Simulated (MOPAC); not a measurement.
# CH6GeSe (SMILES [CH3][GeH2][SeH]) at MNDO

Aim: the vertical ionisation energy of CH6GeSe at MNDO, from 2 runs. 

Program for the calculation: MOPAC 23.2.5.

5 further runs of the same task are left out: 5 set aside as unsound or not needed.

### 1 The structure to begin with

The species is CH6GeSe (9 atoms), meant as a singlet with charge 0. As SMILES, `[CH3][GeH2][SeH]`. The shape was relaxed beforehand at MNDO. This is one conformer, not always the lowest.

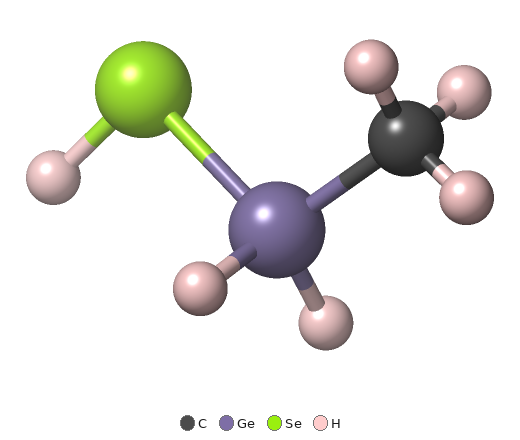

Viewed from a chosen angle; carbon dark grey, germanium purple, selenium green, hydrogen pink.

### 2 The harmonic vibrations at MNDO

job.mop reads:

```
MNDO THERMO FORCE SINGLET AUX(PRECISION=6) T=10M THREADS=1
MNDO frequencies
[CH3][GeH2][SeH]
C     -0.799462 +1     0.655676 +1    -0.834792 +1
Ge     0.632895 +1    -0.451190 +1    -0.202332 +1
Se     1.118205 +1     0.079497 +1     2.207456 +1
H     -1.732145 +1     0.500668 +1    -0.259310 +1
H     -0.555862 +1     1.733202 +1    -0.766215 +1
H     -1.038783 +1     0.447680 +1    -1.895877 +1
H      1.861177 +1    -0.210106 +1    -0.973874 +1
H      0.272301 +1    -1.874110 +1    -0.287890 +1
H      2.221025 +1    -0.861375 +1     2.461946 +1
```

Command:

```bash
$ mopac job.mop
```

job.out, shortened:

```text
MOPAC v23.2.5
MNDO CALCULATION RESULTS
[...]
           Empirical Formula: C H6 Ge Se  =     9 atoms
      MOLECULAR POINT GROUP   :   Cs
[...]
 DIPOLE           X         Y         Z       TOTAL
 POINT-CHG.    -0.331    -3.750    -0.002     3.764
 HYBRID        -0.069    -0.242    -0.002     0.252
 SUM           -0.400    -3.992    -0.004     4.012
          GRADIENT NORM =   0.00937
[...]
          ZERO POINT ENERGY      37.518 KCAL/MOL
[...]
 FREQUENCY            63.63         C 1 -- H 6         +26.6% (268.0%)      0.0%
[...]
 FREQUENCY            90.23         C 1 -- H 6         +33.9% (685.5%)      0.0%
[...]
 FREQUENCY          2119.57         Ge2 -- H 7         +50.0% ( 70.3%)     99.1%
[...]
 FREQUENCY          3266.62         C 1 -- H 6         +67.4% ( 84.4%)     99.1%
[...]
 FREQUENCY          3269.04         C 1 -- H 5         +49.1% ( 72.1%)     97.1%
[...]
 FREQUENCY          3348.91         C 1 -- H 4         +34.5% ( 56.8%)     96.7%
[...]
   TEMP. (K)   PARTITION FUNCTION   H.O.F.    ENTHALPY  HEAT CAPACITY ENTROPY
                                   KCAL/MOL   CAL/MOLE    CAL/K/MOL  CAL/K/MOL
 298.00  VIB.     0.5388D+02                  2451.1040    15.2539    16.1478
         ROT.     0.1771D+06                   888.2803     2.9808    26.9954
         INT.     0.9544D+07                  3339.3843    18.2347    43.1432
         TRA.     0.2135D+28                  1480.4672     4.9680    41.2906
         TOT.                       -1.611    4819.8514    23.2028    84.4338
 200.00  VIB.     0.1333D+02                  1166.1586    10.8384    10.9778
         ROT.     0.9739D+05                   596.1613     2.9808    25.8067
[...]
           FORCE CONSTANT IN CARTESIAN COORDINATES (Millidynes/A)
    ATOM   CHEMICAL       X               Y               Z
   NUMBER   SYMBOL  FORCE CONSTANT  FORCE CONSTANT  FORCE CONSTANT
      1       C        6.309859        8.170794        8.254851
      2      Ge        4.580347        3.078692        4.313174
      3      Se        2.565603        1.508842        0.084117
      4       H        1.361568        1.830514        4.157616
      5       H        1.362816        1.831062        4.155819
      6       H        1.324256        5.318002        0.682847
      7       H        0.575975        0.708955        1.838530
      8       H        0.576510        0.709194        1.837756
      9       H        2.258763        0.248228        0.003056
[...]
 * JOB ENDED NORMALLY *
[...]
```

Run time: 0.12 s. Hardware: 1 thread of Intel Xeon Platinum 8488C (Sapphire Rapids), shared host.

### 3 The doublet cation: a single-point energy at MNDO

run.mop reads:

```
MNDO DOUBLET CHARGE=1 DISP 1SCF AUX(PRECISION=9) THREADS=1


C     -0.799462 +1     0.655676 +1    -0.834792 +1
Ge     0.632895 +1    -0.451190 +1    -0.202332 +1
Se     1.118205 +1     0.079497 +1     2.207456 +1
H     -1.732145 +1     0.500668 +1    -0.259310 +1
H     -0.555862 +1     1.733202 +1    -0.766215 +1
H     -1.038783 +1     0.447680 +1    -1.895877 +1
H      1.861177 +1    -0.210106 +1    -0.973874 +1
H      0.272301 +1    -1.874110 +1    -0.287890 +1
H      2.221025 +1    -0.861375 +1     2.461946 +1
```

Command:

```bash
$ mopac run.mop
```

run.out, shortened:

```text
MOPAC v23.2.5
MNDO CALCULATION RESULTS
[...]
           Empirical Formula: C H6 Ge Se  =     9 atoms
      MOLECULAR POINT GROUP   :   Cs
[...]
     SCF FIELD WAS ACHIEVED
[...]
                              SUM =        211.29962 KCAL/MOL = FINAL HEAT OF FORMATION
          TOTAL ENERGY            =       -451.29053 EV
          ELECTRONIC ENERGY       =      -1300.33215 EV
          CORE-CORE REPULSION     =        849.04162 EV
          COSMO AREA              =        125.31 SQUARE ANGSTROMS
          COSMO VOLUME            =        116.47 CUBIC ANGSTROMS
          IONIZATION POTENTIAL    =         16.028968 EV
          ALPHA SOMO LUMO (EV)    =        -16.349 -6.674
          BETA  SOMO LUMO (EV)    =        -16.029 -9.041
          NO. OF ALPHA ELECTRONS  =         10
          NO. OF BETA  ELECTRONS  =          9
          MOLECULAR WEIGHT        =        169.6084         POINT GROUP:  Cs
[...]
              NET ATOMIC CHARGES AND DIPOLE CONTRIBUTIONS
  ATOM NO.   TYPE          CHARGE      No. of ELECS.   s-Pop       p-Pop
    1          C          -0.389411        4.3894     1.27838     3.11103
    2         Ge           1.477373        2.5226     0.84049     1.68214
    3         Se           0.447723        5.5523     1.91860     3.63368
    4          H           0.030386        0.9696     0.96961
    5          H           0.030345        0.9697     0.96965
    6          H           0.061643        0.9384     0.93836
    7          H          -0.325036        1.3250     1.32504
    8          H          -0.324989        1.3250     1.32499
    9          H          -0.008034        1.0080     1.00803
 DIPOLE           X         Y         Z       TOTAL
 POINT-CHG.     0.774     0.022     1.850     2.005
 HYBRID         0.137    -0.232    -0.253     0.370
 SUM            0.911    -0.210     1.596     1.850
[...]
                    (S**2)  =    0.763359
[...]
 * JOB ENDED NORMALLY *
[...]
```

It took 0.04 s on 1 thread of Intel Xeon Platinum 8488C (Sapphire Rapids), shared host.

### 4 Outcome

Level: MNDO.

| quantity | value |
| --- | --- |
| run 2, MNDO: heat of formation | -1.6 kcal/mol |
| run 2, MNDO: lowest harmonic wavenumber | 64 cm⁻¹ |
| run 2, MNDO: highest harmonic wavenumber | 3349 cm⁻¹ |
| run 2, MNDO: zero-point energy | 157.0 kJ/mol |
| doublet cation: total energy | -16.58462 Eh |
| doublet cation: HOMO energy (over α and β) | -16.03 eV |
| doublet cation: LUMO energy (over α and β) | -9.04 eV |
| doublet cation: heat of formation | 211.3 kcal/mol |
| doublet cation: ⟨S²⟩ | 0.763 |
| vertical ionisation energy (to the doublet cation) | 9.233 eV |

In words: Removing an electron at fixed nuclei costs 9.23 eV (213 kcal/mol). All 21 modes (run 2, MNDO) are real, so the shape is a minimum at this level.
